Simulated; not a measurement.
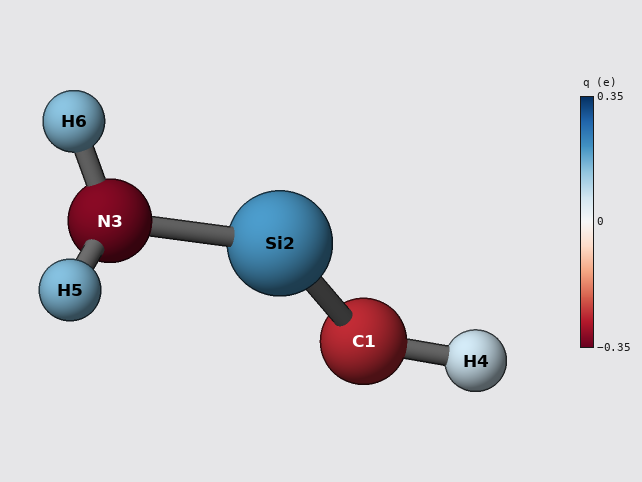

Atoms are coloured by their Mulliken charges. Computed geometry: PBE-D4/def2-SVP optimisation. No frequency run is at hand to confirm it as a minimum. Level of theory: RKS PBE-D4/def2-SVP.

Give the Mulliken charges atom by atom.

```json
{"atom": "C1", "value (e)": "−0.26"}
{"atom": "Si2", "value (e)": "0.20"}
{"atom": "N3", "value (e)": "−0.32"}
{"atom": "H4", "value (e)": "0.07"}
{"atom": "H5", "value (e)": "0.15"}
{"atom": "H6", "value (e)": "0.15"}
```

Mulliken values depend strongly on the basis set and can even reverse the polarity of a bond.

Run time: a run of the calculation behind this (6 atoms in its input) needed 20 s on 2 threads of Arm Neoverse V1. The host was shared with other jobs. The program was a development build.
